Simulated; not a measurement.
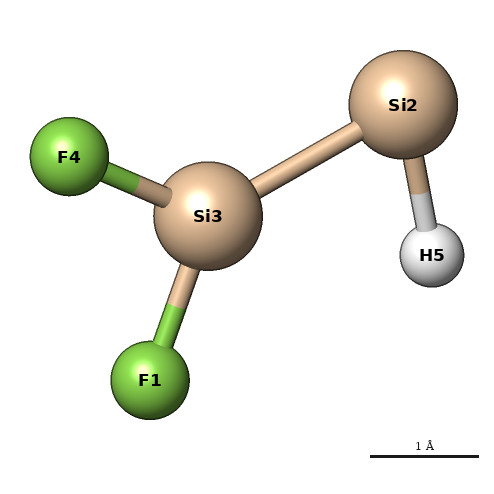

The species has charge −1 and is a spin singlet. The computed structure is the end point of a PBE0-D4/def2-TZVPD optimisation. No frequency run is at hand to confirm it as a minimum.

What are the angles Si3–Si2–H5, F1–Si3–Si2, F1–Si3–F4, Si2–Si3–F4?

| angle | degrees |
| --- | --- |
| Si3–Si2–H5 | 79.5 |
| F1–Si3–Si2 | 133.0 |
| F1–Si3–F4 | 97.6 |
| Si2–Si3–F4 | 129.4 |

Timing: the PBE0-D4/def2-TZVPD run behind this (5 atoms in its input) took 22 s (wall time) on 2 threads of Arm Neoverse V2. The host was shared with other jobs. The program was a development build.
